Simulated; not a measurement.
# CH7BN2Si (SMILES NBC1N[SiH2]1): what the fields show

Input file:

```
crystal:
  periodic: [false, false, false]
  atoms:
    - { symbol: "N", position_ang: [-1.9561, -1.0075, 0.8289] }
    - { symbol: B, position_ang: [-0.5329, -1.0528, 0.4561] }
    - { symbol: C, position_ang: [0.3198, 0.2714, 0.3564] }
    - { symbol: "N", position_ang: [1.77, -0.0111, -0.0383] }
    - { symbol: Si, position_ang: [0.7016, 0.812, -1.3548] }
    - { symbol: H, position_ang: [-2.50925, -1.60364, 0.07045] }
    - { symbol: H, position_ang: [-2.08665, -1.58286, 1.71136] }
    - { symbol: H, position_ang: [-0.0072, -2.0886, 0.229] }
    - { symbol: H, position_ang: [0.2903, 1.0546, 1.2143] }
    - { symbol: H, position_ang: [2.3301, 0.7095, 0.3903] }
    - { symbol: H, position_ang: [0.4281, -0.1324, -2.4062] }
    - { symbol: H, position_ang: [1.2312, 2.1928, -1.508] }
basis:
  gaussian: { orbitals: "6-31G*" }
hamiltonian:
  xc: r2scan
  dispersion: d4
relax:
  f_tol: 0.015
  max_steps: 40
output:
  orbitals: {}
```

Run with:

```sh
dft run input.yaml --threads 2 --pin off --max-ram 3072MiB --backend cpu --events-out ev --progress --plain --runs-dir out
```

The fields are those of the run's last geometry, not of the input's.

Level of theory: RKS r2SCAN-D4/6-31G*.

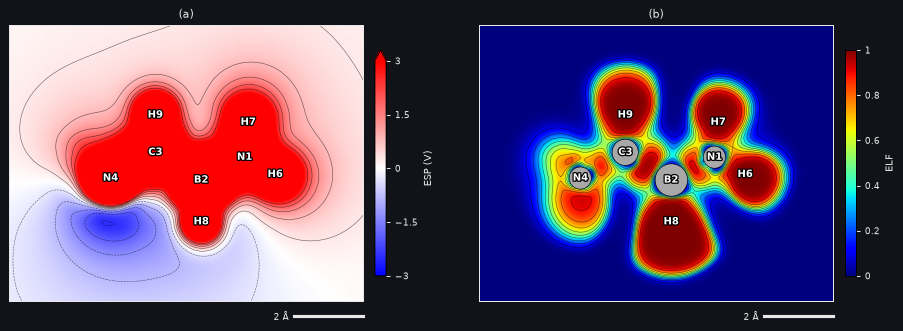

Figure 1. (a) electrostatic potential; (b) electron localisation function on the plane of atoms H6, N1 and H7. Grey discs cover the atomic cores in the ELF map.

Read the bonding off the picture.

Answer.
- The plane passes through N, B, C and H nuclei.
- B–N (1.40 Å): the ELF peaks at about 0.95 between the atoms; a short, strongly polar bond.
- C–N (1.52 Å): the ELF peaks at about 0.90 between the atoms (localised, covalent bonding).
- C–B (1.55 Å): the ELF peaks at about 0.95 between the atoms (a covalent bond).
- N–H (1.01 Å): the ELF climbs to about 1 towards the hydrogen, as it does in any bond to H; an ordinary covalent bond to hydrogen.
- C–H (1.10 Å): the ELF climbs to about 1 towards the hydrogen: an ordinary covalent bond to hydrogen.
- The ELF also peaks beside N4, away from the bonds: lone-pair regions.
- In this plane, outside the dense part of the molecule, the potential is most negative (−2.5 V) near N4.

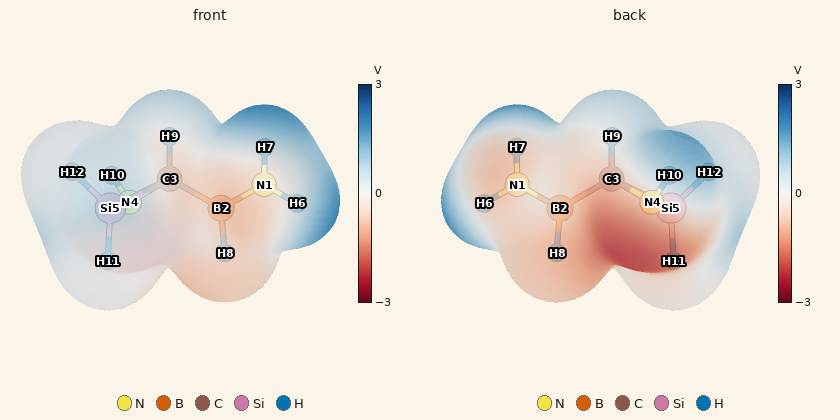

Figure 2. The electrostatic potential painted on the density surface at 0.002 e/bohr³, seen from the front and from behind; red is negative and blue positive.

Which sites attract a positive test charge, and which a negative one?

Answer. A positive charge is drawn to the negative regions and a negative charge to the positive ones. The most negative region (about −2.2 V) lies over N4, the most positive (about +1.8 V) over H6 and H7. N4 is a likely acceptor of a hydrogen bond.

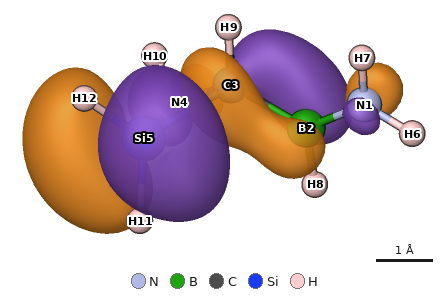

Figure 3. One frontier orbital at ±0.1 Å⁻³ᐟ² (orange and purple are the two phases), seen at a tilt.

Which orbital is it: HOMO or LUMO?

Answer. The LUMO, at −0.40 eV. It lies mainly on Si5 (about 55 %), C3 (about 10 %), N4 (about 10 %) and B2 (about 10 %).

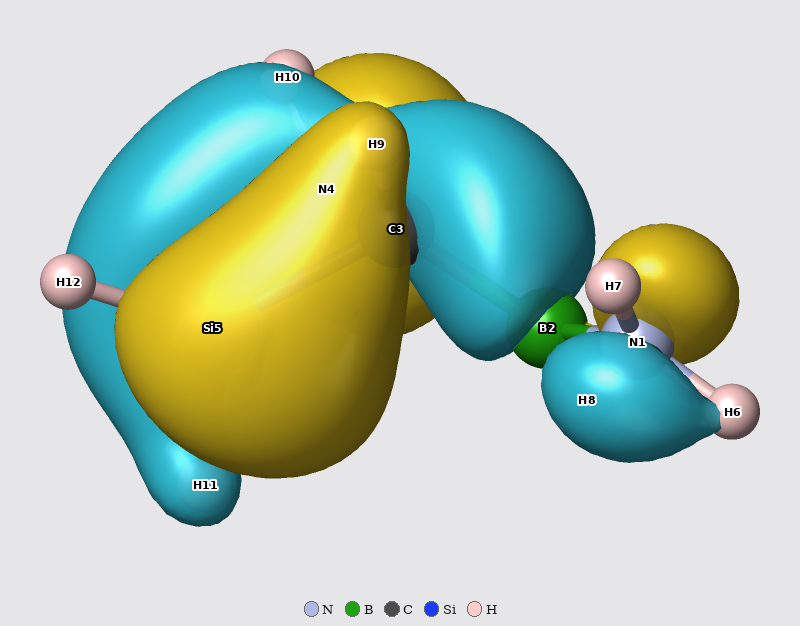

Figure 4. The HOMO at ±0.08 Å⁻³ᐟ² (yellow and cyan are the two phases), seen at a tilt.

Where does this orbital lie, and at what energy?

Answer. Its weight (Hirshfeld) is mainly on N4 (about 40 %), Si5 (about 20 %), C3 (about 20 %) and B2 (about 5 %). Its energy is −5.12 eV.

The r2SCAN-D4/6-31G* relaxation behind this (12 atoms in its input) took 49 s (wall time) on 2 threads of Arm Neoverse V2, with a peak memory of 0.17 GiB. The host was shared with other jobs. The program was a development build.
